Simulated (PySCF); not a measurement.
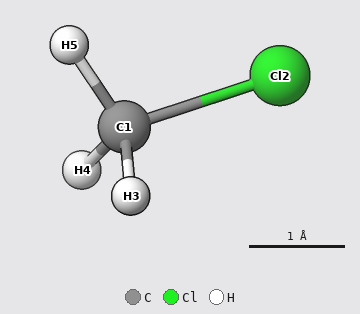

Fig. 1: The structure as given in the input (ball-and-stick view, seen at a tilt; atoms are numbered from 1 in the order of the input). Bond lengths as drawn: C–Cl 1.77 Å and C–H 1.09 Å.

**CH$_{3}$Cl: single-point calculation**

- system: CH$_{3}$Cl, SMILES CCl
- method: B3LYP/6-31G*, RKS (PySCF 2.14.0)

The geometry was optimised with PBE0-D4/def2-TZVP.

**Input (calc.py)**
```python
# CCl
from pyscf import gto, dft

system = gto.M(
    atom='''
C     -0.122528     0.042002     0.031803
Cl     1.459343    -0.250670    -0.714428
H     -0.281912    -0.700167     0.810508
H     -0.889189    -0.044627    -0.734356
H     -0.125608     1.042250     0.458179
''',
    max_memory=1860,
    basis='6-31g*',
    verbose=3,
)

mf = dft.RKS(system)
mf.xc = 'b3lyp'
mf.grids.level = 5
mf.conv_tol = 1e-10
mf.kernel()
if not mf.converged:
    mf = mf.newton().run(mf.mo_coeff, mf.mo_occ)

etot = mf.e_tot
print(f'total energy: {etot:.8f} hartree')
```

Run as:
```bash
OMP_NUM_THREADS=1 python calc.py
```

**The program's output**
```
converged SCF energy = -500.104048236712
total energy: -500.10404824 hartree
```

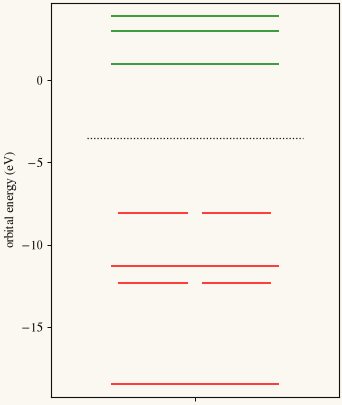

Fig. 2: Orbital energies near the frontier; the dotted line parts filled from empty levels, and levels within 0.02 eV of each other stand side by side. Highest filled −8.05 eV, lowest empty 0.98 eV, 9.03 eV apart.

**Results in brief**

- outcome: converged
- total energy: −500.104048 hartree
- basis functions: 38
- HOMO: −8.05 eV
- LUMO: 0.98 eV
- dipole moment: 2.01 D
- hardware: 1 thread of Arm Neoverse V2, 24 GiB of memory available, shared host
- wall time: 3 s
- peak memory: 0.27 GiB
